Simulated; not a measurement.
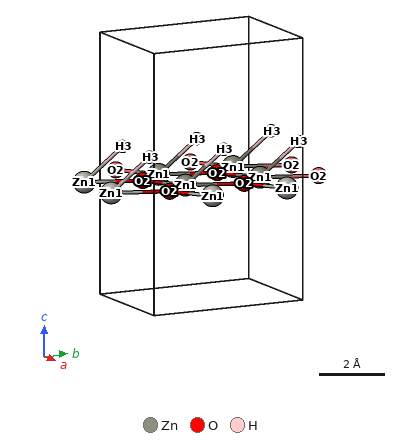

*The input geometry (ball-and-stick view of the 2 × 2 repeat of the cell, with the vacuum cut short, seen slightly off an axis; neighbours outside the cell are drawn fainter; atoms are numbered from 1 in the order of the input).*

# Run report: ZnHO, geometry relaxation (part 1 of 3)

The run: geometry relaxation of ZnHO (slab, 3 atoms in the cell). Method and program: DFT PBE+D3(BJ), scalar-relativistic, plane waves, PAW, PAW set soft_1, spin-polarised.

The input holds or restrains some coordinates. Figures and captions count atoms from 1; the log counts them from 0 in places.

**The program's output**
```
Engine: dft, aarch64-unknown-linux-gnu
Pseudopotentials: kind: paw
Pseudopotential: Zn, paw, valence charge 12, recommended cutoff 420 eV (normal), [file]
Pseudopotential: O, paw, valence charge 6, recommended cutoff 420 eV (normal), [file]
Pseudopotential: H, paw, valence charge 1, recommended cutoff 420 eV (normal), [file]
Functional definition: PBE
  parameter kappa = 0.804
  parameter beta = 0.06672455060314922
  exchange = pbe_x(kappa = kappa, mu = beta*pi^2/3)
  correlation = pbe_c(beta = beta)
Crystal: 3 atoms, lattice volume = 143.698 Å³
Basis set: ecut = 420 eV, 2871 PW (Γ), exchange–correlation on 48×48×216 points (8 copies of the dense FFT grid, shifted against one another)
Bands: 14, of which v1, the nominal top of the filled ones, is band 10 counted from 1 (9 counted from 0)
Symmetry: 1 space group operations
k-points: 41 of 81 (time reversal used)
Non-local potential: Zn, projectors of the file, l = 0: 2, l = 1: 2, l = 2: 3, l = 3: 1
Non-local potential: O, projectors of the file, l = 0: 2, l = 1: 2, l = 2: 1
Non-local potential: H, projectors of the file, l = 0: 2, l = 1: 1
PAW form: soft (Blöchl's): semilocal exchange-correlation on the pseudo side does not see the compensation charge
PAW one-centre angular grid: Zn, 590 points (default); XC on 64 Gauss nodes
PAW one-centre angular grid: O, 110 points (default); XC on 64 Gauss nodes
PAW one-centre angular grid: H, 110 points (default); XC on 64 Gauss nodes
Initial density: superposition of atomic densities (neutral atoms: chi_scale 0, normalization atom)
Starting moments: Σ|m| = 1 μB on 1 of 3 sites
Initial wavefunctions: pseudopotential atomic-orbital guess
Functional: x = pbe(κ = 0.804, μ = 0.2195149727645171), c = pbe(β = 0.06672455060314922)
SCF iter   1: F=—  HF=-3901.979942 eV  |F-HF|=—  |Δ(HF+E_count)|=         —  Δρ=3.79e-2 (↑3.79e-2 ↓2.99e-2)  dr2=7.34e0  dr2_m=4.76e-2  M=0.978 μB ∫|m|=0.980 μB  β_m=0.30  ethr=3.10e-3  p=0.000 e·Å  D=4.43e-6 V/Å  ΔV_dip=-0.00 eV  dr2_dipole=2.75e-3  V_vac-E_F(+/−)=6.90/6.90 eV  ⟨swp⟩=6.6  Hψ=8009  notcnv=0
efield: sawtooth ramp at fractional position 0.7770 (placed from the atoms, in the widest stretch of the axis that holds none; the zero of the levels goes with the place), width 0.0400; the density the first Hamiltonian is built on has a dipole p = 0.000 e·Å; the dipole correction subtracts the counter field D = 4.43e-6 V/Å, which shifts the + side's vacuum level by -0.00 eV against the − side's; the planar-averaged density in the ramp window peaks in size at 8.4e-6 e/Å³
preconditioner: auto → none  [insulator: Δε(μ)=0.317 eV  Ē_g=12.808 eV  σ=0.050 eV  W_gap=0.56  n_scr=8 (ndim 8)  ℏωp=13.5 eV  f_vac=0.705  D(μ)=0.35/eV (n_scr^D=2)  ε∞_Penn≈2.1]
SCF iter   2: F=—  HF=-3900.135173 eV  |F-HF|=—  |Δ(HF+E_count)|=    1.84e0  Δρ=1.51e-2 (↑9.94e-3 ↓1.51e-2)  dr2=3.10e-1  dr2_m=5.87e-2  M=0.975 μB ∫|m|=0.981 μB  β_m=0.30  ethr=3.10e-3  p=-0.020 e·Å  D=-2.50e-2 V/Å  ΔV_dip=0.39 eV  dr2_dipole=5.73e-3  V_vac-E_F(+/−)=5.62/5.24 eV  ⟨swp⟩=3.1  Hψ=3244  notcnv=0  defer=40  κ⁻¹=1.0e0(r=1)
SCF iter   3: F=—  HF=-3900.113514 eV  |F-HF|=—  |Δ(HF+E_count)|=   2.17e-2  Δρ=8.77e-3 (↑6.64e-3 ↓8.77e-3)  dr2=1.08e-1  dr2_m=3.41e-2  M=0.975 μB ∫|m|=0.982 μB  β_m=0.30  ethr=1.63e-3  p=-0.046 e·Å  D=-5.85e-2 V/Å  ΔV_dip=0.91 eV  dr2_dipole=9.66e-5  V_vac-E_F(+/−)=5.74/4.83 eV  ⟨swp⟩=2.7  Hψ=2403  notcnv=0  defer=40  κ⁻¹=6.4e-3(r=2)
SCF iter   4: F=—  HF=-3900.111962 eV  |F-HF|=—  |Δ(HF+E_count)|=   1.55e-3  Δρ=5.57e-3 (↑3.78e-3 ↓5.57e-3)  dr2=1.10e-2  dr2_m=2.38e-2  M=0.975 μB ∫|m|=0.983 μB  β_m=0.30  ethr=5.70e-4  p=-0.055 e·Å  D=-6.93e-2 V/Å  ΔV_dip=1.07 eV  dr2_dipole=8.65e-6  V_vac-E_F(+/−)=5.48/4.41 eV  ⟨swp⟩=3.2  Hψ=2134  notcnv=0  defer=40  κ⁻¹=1.3e-3(r=3)
SCF iter   5: F=—  HF=-3900.122703 eV  |F-HF|=—  |Δ(HF+E_count)|=   1.07e-2  Δρ=3.59e-3 (↑3.59e-3 ↓3.38e-3)  dr2=6.57e-4  dr2_m=1.57e-2  M=0.975 μB ∫|m|=0.985 μB  β_m=0.30  ethr=5.79e-5  p=-0.054 e·Å  D=-6.84e-2 V/Å  ΔV_dip=1.06 eV  dr2_dipole=2.58e-5  V_vac-E_F(+/−)=5.42/4.36 eV  ⟨swp⟩=2.5  Hψ=2757  notcnv=0  defer=39  κ⁻¹=1.4e-5(r=4)
SCF iter   6: F=—  HF=-3900.129040 eV  |F-HF|=—  |Δ(HF+E_count)|=   6.34e-3  Δρ=2.89e-3 (↑2.62e-3 ↓2.89e-3)  dr2=4.86e-4  dr2_m=9.88e-3  M=0.973 μB ∫|m|=0.985 μB  β_m=0.30  ethr=3.46e-6  p=-0.059 e·Å  D=-7.41e-2 V/Å  ΔV_dip=1.15 eV  dr2_dipole=1.22e-6  V_vac-E_F(+/−)=5.45/4.30 eV  ⟨swp⟩=2.0  Hψ=1929  notcnv=0  defer=39  κ⁻¹=8.4e-6(r=5)
SCF iter   7: F=—  HF=-3900.132631 eV  |F-HF|=—  |Δ(HF+E_count)|=   3.59e-3  Δρ=2.21e-3 (↑2.11e-3 ↓2.21e-3)  dr2=5.47e-5  dr2_m=6.14e-3  M=0.971 μB ∫|m|=0.984 μB  β_m=0.30  ethr=2.56e-6  p=-0.060 e·Å  D=-7.49e-2 V/Å  ΔV_dip=1.16 eV  dr2_dipole=7.28e-7  V_vac-E_F(+/−)=5.47/4.31 eV  ⟨swp⟩=2.0  Hψ=2135  notcnv=0  defer=39  κ⁻¹=4.1e-7(r=6)
SCF iter   8: F=—  HF=-3900.134916 eV  |F-HF|=—  |Δ(HF+E_count)|=   2.28e-3  Δρ=1.79e-3 (↑1.63e-3 ↓1.79e-3)  dr2=9.43e-5  dr2_m=3.84e-3  M=0.968 μB ∫|m|=0.983 μB  β_m=1.20  ethr=8.22e-8  p=-0.060 e·Å  D=-7.59e-2 V/Å  ΔV_dip=1.18 eV  dr2_dipole=5.12e-7  V_vac-E_F(+/−)=5.47/4.30 eV  ⟨swp⟩=11.1  Hψ=7779  notcnv=0
Mixer restart at iter 8: flushing history
spin-set hold released at iteration 8 (site moments contracting): the magnetisation degrees of freedom join the quasi-Newton model from the next iteration; the mixer history was flushed
SCF iter   9: F=—  HF=-3900.137846 eV  |F-HF|=—  |Δ(HF+E_count)|=   2.93e-3  Δρ=4.52e-4 (↑2.62e-4 ↓4.52e-4)  dr2=4.04e-4  dr2_m=9.69e-5  M=0.957 μB ∫|m|=0.976 μB  β_m=1.20  ethr=2.88e-7  p=-0.061 e·Å  D=-7.62e-2 V/Å  ΔV_dip=1.18 eV  dr2_dipole=3.04e-5  V_vac-E_F(+/−)=5.48/4.30 eV  ⟨swp⟩=3.1  Hψ=2923  notcnv=0  defer=6  κ⁻¹=1.0e0(r=1)
density mixer auto → broyden: no gap read (density of states about μ 0.56 of a free-electron gas's, 8 screened modes)
SCF iter  10: F=—  HF=-3900.138444 eV  |F-HF|=—  |Δ(HF+E_count)|=   5.98e-4  Δρ=2.95e-4 (↑2.95e-4 ↓2.48e-4)  dr2=8.81e-5  dr2_m=3.86e-5  M=0.945 μB ∫|m|=0.964 μB  β_m=1.20  ethr=2.88e-7  p=-0.063 e·Å  D=-7.89e-2 V/Å  ΔV_dip=1.22 eV  dr2_dipole=5.88e-7  V_vac-E_F(+/−)=5.50/4.28 eV  ⟨swp⟩=2.5  Hψ=2018  notcnv=0  defer=6  κ⁻¹=1.5e-1(r=2)
SCF iter  11: F=—  HF=-3900.138797 eV  |F-HF|=—  |Δ(HF+E_count)|=   3.52e-4  Δρ=2.02e-4 (↑2.02e-4 ↓1.92e-4)  dr2=6.49e-5  dr2_m=1.14e-5  M=0.940 μB ∫|m|=0.959 μB  β_m=1.20  ethr=2.88e-7  p=-0.062 e·Å  D=-7.85e-2 V/Å  ΔV_dip=1.22 eV  dr2_dipole=1.92e-7  V_vac-E_F(+/−)=5.50/4.28 eV  ⟨swp⟩=2.0  Hψ=1888  notcnv=0  defer=6  κ⁻¹=4.5e-3(r=3)
SCF iter  12: F=—  HF=-3900.139127 eV  |F-HF|=—  |Δ(HF+E_count)|=   3.30e-4  Δρ=1.01e-4 (↑8.97e-5 ↓1.01e-4)  dr2=1.60e-5  dr2_m=2.61e-6  M=0.933 μB ∫|m|=0.952 μB  β_m=1.20  ethr=2.88e-7  p=-0.063 e·Å  D=-7.89e-2 V/Å  ΔV_dip=1.22 eV  dr2_dipole=2.35e-7  V_vac-E_F(+/−)=5.51/4.28 eV  ⟨swp⟩=2.1  Hψ=2073  notcnv=0  defer=9  κ⁻¹=1.2e-3(r=4)
SCF iter  13: F=-3900.139201 eV  HF=-3900.139182 eV  |F-HF|=1.93e-5  |Δ(HF+E_count)|=   5.54e-5  Δρ=3.85e-5 (↑3.85e-5 ↓3.80e-5)  dr2=3.51e-6  dr2_m=9.20e-8  M=0.935 μB ∫|m|=0.954 μB  ethr=8.22e-8  p=-0.063 e·Å  D=-7.92e-2 V/Å  ΔV_dip=1.23 eV  dr2_dipole=1.18e-7  V_vac-E_F(+/−)=5.51/4.28 eV  ⟨swp⟩=8.3  Hψ=5932  notcnv=0
SCF 1 converged in 13 iterations: F = -3900.139201 eV  dr2 = 3.51e-6
  greatest PAW one-centre occupation: 0.988 electrons in one spin orbital (limit 2), on the Zn atom at site 0 (counted from 0), in its partial waves of l = 2
relax step   1: F+E_penalty+E_count = -3900.13920124 eV  Δ(F+E_penalty+E_count) = +0.000e0 eV  max|allowed force component| = 5.691e-1 eV/Å  Δτ_max = 0.0000 Å  (13 SCF iters, dr2 threshold 1.56e-5 eV, accepted)
Initial density: handed on by an earlier stage of this run
Starting moments: Σ|m| = 1 μB on 1 of 3 sites; this step starts from the density that it was given
Initial wavefunctions: those handed on with the density
iter 1 solved again at ethr=7.97e-5 eV; its pass at ethr=3.10e-3 eV (dr2=1.51e-2 eV) is discarded
SCF iter   1: F=—  HF=-3900.211310 eV  |F-HF|=—  |Δ(HF+E_count)|=         —  Δρ=3.44e-3 (↑1.32e-3 ↓3.44e-3)  dr2=1.35e-2  dr2_m=4.92e-3  M=0.975 μB ∫|m|=1.006 μB  β_m=1.20  ethr=7.97e-5  p=-0.063 e·Å  D=-7.92e-2 V/Å  ΔV_dip=1.23 eV  dr2_dipole=4.20e-5  V_vac-E_F(+/−)=5.88/4.65 eV  ⟨swp⟩=1.3  Hψ=5933  notcnv=0  defer=33
efield: sawtooth ramp at fractional position 0.7770 (handed on by an earlier solve), width 0.0400; the density the first Hamiltonian is built on has a dipole p = -0.063 e·Å; the dipole correction subtracts the counter field D = -7.92e-2 V/Å, which shifts the + side's vacuum level by +1.23 eV against the − side's; the planar-averaged density in the ramp window peaks in size at 5.5e-6 e/Å³
preconditioner: auto → none  [insulator: Δε(μ)=0.467 eV  Ē_g=11.953 eV  σ=0.050 eV  W_gap=0.74  n_scr=8 (ndim 8)  ℏωp=13.5 eV  f_vac=0.716  D(μ)=0.51/eV (n_scr^D=2)  ε∞_Penn≈2.3]
SCF iter   2: F=—  HF=-3900.226547 eV  |F-HF|=—  |Δ(HF+E_count)|=   1.52e-2  Δρ=1.14e-3 (↑1.14e-3 ↓1.10e-3)  dr2=4.43e-3  dr2_m=4.13e-5  M=0.979 μB ∫|m|=1.005 μB  β_m=1.20  ethr=7.12e-5  p=-0.060 e·Å  D=-7.61e-2 V/Å  ΔV_dip=1.18 eV  dr2_dipole=3.65e-6  V_vac-E_F(+/−)=5.91/4.73 eV  ⟨swp⟩=2.3  Hψ=2221  notcnv=0  defer=36  κ⁻¹=1.0e0(r=1)
density mixer auto → broyden: gapped, with few screened modes (density of states about μ 0.63 of a free-electron gas's, 8 screened modes)
SCF iter   3: F=—  HF=-3900.228261 eV  |F-HF|=—  |Δ(HF+E_count)|=   1.71e-3  Δρ=7.16e-4 (↑6.07e-4 ↓7.16e-4)  dr2=1.31e-3  dr2_m=2.03e-5  M=0.980 μB ∫|m|=1.006 μB  β_m=1.20  ethr=2.33e-5  p=-0.059 e·Å  D=-7.49e-2 V/Å  ΔV_dip=1.16 eV  dr2_dipole=1.92e-5  V_vac-E_F(+/−)=5.91/4.75 eV  ⟨swp⟩=2.0  Hψ=1341  notcnv=0  defer=40  κ⁻¹=1.2e-1(r=2)
SCF iter   4: F=—  HF=-3900.230528 eV  |F-HF|=—  |Δ(HF+E_count)|=   2.27e-3  Δρ=3.31e-4 (↑2.87e-4 ↓3.31e-4)  dr2=2.53e-4  dr2_m=7.17e-6  M=0.978 μB ∫|m|=1.004 μB  β_m=1.20  ethr=6.91e-6  p=-0.062 e·Å  D=-7.77e-2 V/Å  ΔV_dip=1.20 eV  dr2_dipole=3.62e-7  V_vac-E_F(+/−)=5.93/4.73 eV  ⟨swp⟩=2.0  Hψ=1601  notcnv=0  defer=40  κ⁻¹=6.5e-2(r=3)
SCF iter   5: F=—  HF=-3900.231080 eV  |F-HF|=—  |Δ(HF+E_count)|=   5.52e-4  Δρ=7.99e-5 (↑7.08e-5 ↓7.99e-5)  dr2=1.56e-5  dr2_m=1.52e-7  M=0.977 μB ∫|m|=1.002 μB  β_m=1.20  ethr=1.33e-6  p=-0.062 e·Å  D=-7.80e-2 V/Å  ΔV_dip=1.21 eV  dr2_dipole=6.57e-7  V_vac-E_F(+/−)=5.93/4.72 eV  ⟨swp⟩=2.1  Hψ=1851  notcnv=0  defer=40  κ⁻¹=1.8e-3(r=4)
SCF iter   6: F=-3900.231106 eV  HF=-3900.231103 eV  |F-HF|=2.71e-6  |Δ(HF+E_count)|=   2.30e-5  Δρ=3.54e-5 (↑3.54e-5 ↓3.44e-5)  dr2=3.41e-6  dr2_m=4.69e-8  M=0.977 μB ∫|m|=1.002 μB  ethr=8.22e-8  p=-0.061 e·Å  D=-7.74e-2 V/Å  ΔV_dip=1.20 eV  dr2_dipole=1.61e-8  V_vac-E_F(+/−)=5.92/4.72 eV  ⟨swp⟩=8.5  Hψ=5991  notcnv=0
SCF 2 converged in 6 iterations: F = -3900.231106 eV  dr2 = 3.41e-6
  greatest PAW one-centre occupation: 0.989 electrons in one spin orbital (limit 2), on the Zn atom at site 0 (counted from 0), in its partial waves of l = 2
relax step   2: F+E_penalty+E_count = -3900.23110563 eV  Δ(F+E_penalty+E_count) = -9.190e-2 eV  max|allowed force component| = 2.972e-1 eV/Å  Δτ_max = 0.1995 Å  (6 SCF iters, dr2 threshold 2.02e-5 eV, accepted)
SCF iter   1: F=—  HF=-3900.256962 eV  |F-HF|=—  |Δ(HF+E_count)|=         —  Δρ=2.95e-3 (↑1.30e-3 ↓2.95e-3)  dr2=1.29e-2  dr2_m=3.67e-3  M=1.000 μB ∫|m|=1.036 μB  β_m=1.20  ethr=6.80e-4  p=-0.061 e·Å  D=-7.74e-2 V/Å  ΔV_dip=1.20 eV  dr2_dipole=2.44e-4  V_vac-E_F(+/−)=6.05/4.85 eV  ⟨swp⟩=3.7  Hψ=4365  notcnv=0  defer=20
efield: sawtooth ramp at fractional position 0.7770 (handed on by an earlier solve), width 0.0400; the density the first Hamiltonian is built on has a dipole p = -0.061 e·Å; the dipole correction subtracts the counter field D = -7.74e-2 V/Å, which shifts the + side's vacuum level by +1.20 eV against the − side's; the planar-averaged density in the ramp window peaks in size at 4.7e-6 e/Å³
preconditioner: auto → none  [insulator: Δε(μ)=0.353 eV  Ē_g=11.862 eV  σ=0.050 eV  W_gap=1.00  n_scr=8 (ndim 8)  ℏωp=13.5 eV  f_vac=0.706  D(μ)=0.00/eV (n_scr^D=0)  ε∞_Penn≈2.3]
SCF iter   2: F=—  HF=-3900.263586 eV  |F-HF|=—  |Δ(HF+E_count)|=   6.62e-3  Δρ=1.03e-3 (↑1.03e-3 ↓9.41e-4)  dr2=3.43e-3  dr2_m=2.52e-5  M=1.000 μB ∫|m|=1.031 μB  β_m=1.20  ethr=6.80e-5  p=-0.056 e·Å  D=-7.00e-2 V/Å  ΔV_dip=1.08 eV  dr2_dipole=2.28e-5  V_vac-E_F(+/−)=5.97/4.88 eV  ⟨swp⟩=2.3  Hψ=2692  notcnv=0  defer=40  κ⁻¹=1.0e0(r=1)
density mixer auto → broyden: gapped, with few screened modes (density of states about μ 0.53 of a free-electron gas's, 8 screened modes)
SCF iter   3: F=—  HF=-3900.265958 eV  |F-HF|=—  |Δ(HF+E_count)|=   2.37e-3  Δρ=6.41e-4 (↑5.85e-4 ↓6.41e-4)  dr2=1.19e-3  dr2_m=7.27e-6  M=1.000 μB ∫|m|=1.031 μB  β_m=1.20  ethr=1.80e-5  p=-0.053 e·Å  D=-6.72e-2 V/Å  ΔV_dip=1.04 eV  dr2_dipole=1.66e-5  V_vac-E_F(+/−)=5.95/4.91 eV  ⟨swp⟩=1.7  Hψ=1386  notcnv=0  defer=40  κ⁻¹=8.1e-2(r=2)
SCF iter   4: F=—  HF=-3900.268797 eV  |F-HF|=—  |Δ(HF+E_count)|=   2.84e-3  Δρ=3.07e-4 (↑2.69e-4 ↓3.07e-4)  dr2=2.38e-4  dr2_m=5.26e-6  M=1.000 μB ∫|m|=1.030 μB  β_m=1.20  ethr=6.28e-6  p=-0.056 e·Å  D=-7.01e-2 V/Å  ΔV_dip=1.09 eV  dr2_dipole=3.07e-7  V_vac-E_F(+/−)=5.98/4.90 eV  ⟨swp⟩=2.0  Hψ=1644  notcnv=0  defer=40  κ⁻¹=3.6e-2(r=3)
SCF iter   5: F=—  HF=-3900.269546 eV  |F-HF|=—  |Δ(HF+E_count)|=   7.48e-4  Δρ=7.18e-5 (↑6.28e-5 ↓7.18e-5)  dr2=1.16e-5  dr2_m=1.70e-7  M=1.000 μB ∫|m|=1.029 μB  β_m=1.20  ethr=1.25e-6  p=-0.056 e·Å  D=-7.03e-2 V/Å  ΔV_dip=1.09 eV  dr2_dipole=2.83e-7  V_vac-E_F(+/−)=5.99/4.90 eV  ⟨swp⟩=2.1  Hψ=1816  notcnv=0  defer=40  κ⁻¹=1.3e-3(r=4)
iter 6 did not close the SCF: its close was put off for a magnetic moment that had not settled (scf_convergence_deferred on its scf_iter line)
SCF iter   6: F=-3900.269576 eV  HF=-3900.269575 eV  |F-HF|=1.88e-6  |Δ(HF+E_count)|=   2.91e-5  Δρ=3.15e-5 (↑3.07e-5 ↓3.15e-5)  dr2=2.71e-6  dr2_m=7.56e-8  M=1.000 μB ∫|m|=1.029 μB  β_m=1.20  ethr=2.91e-8  p=-0.056 e·Å  D=-7.00e-2 V/Å  ΔV_dip=1.08 eV  dr2_dipole=6.22e-9  V_vac-E_F(+/−)=5.98/4.90 eV  ⟨swp⟩=9.0  Hψ=6075  notcnv=0  κ⁻¹=3.0e-4(r=5)
iter 7 did not close the SCF: its close was put off until two iterations running show no level that it waits for move by more than its bar (scf_convergence_deferred on its scf_iter line)
SCF iter   7: F=-3900.269577 eV  HF=-3900.269577 eV  |F-HF|=2.14e-7  |Δ(HF+E_count)|=   2.24e-6  Δρ=8.21e-6 (↑6.82e-6 ↓8.21e-6)  dr2=1.29e-7  dr2_m=1.07e-8  M=1.000 μB ∫|m|=1.029 μB  β_m=1.20  ethr=1.43e-8  p=-0.055 e·Å  D=-6.98e-2 V/Å  ΔV_dip=1.08 eV  dr2_dipole=1.82e-9  V_vac-E_F(+/−)=5.98/4.90 eV  ⟨swp⟩=4.4  Hψ=5231  notcnv=0  κ⁻¹=4.2e-5(r=6)
iter 8 did not close the SCF: its close was put off until two iterations running show no level that it waits for move by more than its bar (scf_convergence_deferred on its scf_iter line)
SCF iter   8: F=-3900.269577 eV  HF=-3900.269577 eV  |F-HF|=8.12e-8  |Δ(HF+E_count)|=   1.60e-7  Δρ=3.12e-6 (↑2.99e-6 ↓3.12e-6)  dr2=2.42e-8  dr2_m=8.56e-10  M=1.000 μB ∫|m|=1.029 μB  β_m=1.20  ethr=6.79e-10  p=-0.055 e·Å  D=-6.98e-2 V/Å  ΔV_dip=1.08 eV  dr2_dipole=3.93e-10  V_vac-E_F(+/−)=5.98/4.90 eV  ⟨swp⟩=1.9  Hψ=3703  notcnv=0  κ⁻¹=2.0e-6(r=7)
SCF iter   9: F=-3900.269577 eV  HF=-3900.269577 eV  |F-HF|=2.48e-8  |Δ(HF+E_count)|=   6.41e-8  Δρ=1.50e-6 (↑1.34e-6 ↓1.50e-6)  dr2=5.55e-9  dr2_m=1.27e-10  M=1.000 μB ∫|m|=1.029 μB  ethr=1.28e-10  p=-0.055 e·Å  D=-6.98e-2 V/Å  ΔV_dip=1.08 eV  dr2_dipole=1.48e-11  V_vac-E_F(+/−)=5.98/4.90 eV  ⟨swp⟩=1.7  Hψ=3708  notcnv=0
SCF 3 converged in 9 iterations: F = -3900.269577 eV  dr2 = 5.55e-9
relax step   3: F+E_penalty+E_count = -3900.26957708 eV  Δ(F+E_penalty+E_count) = -3.847e-2 eV  max|allowed force component| = 1.035e-1 eV/Å  Δτ_max = 0.1950 Å  (9 SCF iters, dr2 threshold 5.52e-6 eV, accepted)
```

Run time: the PBE+D3(BJ) relaxation behind this (3 atoms in its input) needed 1.8 min of wall time on one thread of Arm Neoverse V1, with a peak memory of 0.46 GiB. Command: `dft run input.yaml --threads 1 --pin off --max-ram 3072MiB --backend cpu --events-out ev --progress --plain --runs-dir out`. The host was shared, so the time is rough. The program was a development build.
